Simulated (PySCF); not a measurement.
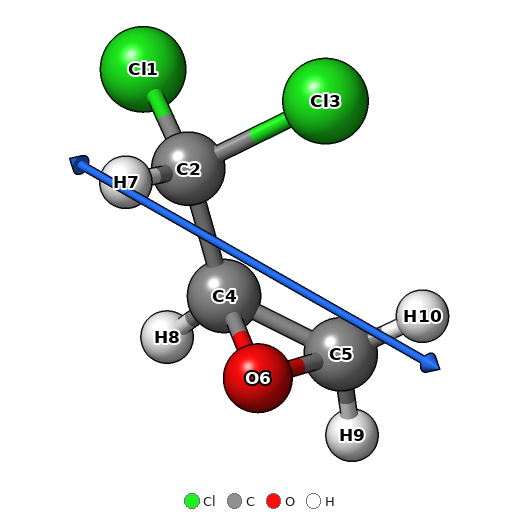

The double arrow shows the direction of the transition dipole to excited singlet state 2 (its length means nothing). Geometry: a frame of a GFN2-xTB molecular-dynamics simulation, not a minimum. Level of theory: TDDFT PBE0/def2-SVPD, vertical, gas phase, core orbitals frozen in the response (PySCF 2.14.0).

Give its energy, strength and character.

Answer. 6.61 eV (188 nm), oscillator strength 0.015, mainly HOMO−1 → LUMO (weight 0.92); transition dipole 0.77 D.

The TDDFT PBE0/def2-SVPD run behind this (10 atoms in its input) took 10 s of wall time on one thread of Intel Xeon 6975P-C, with a peak memory of 0.71 GiB. The host was shared, so the time is rough.
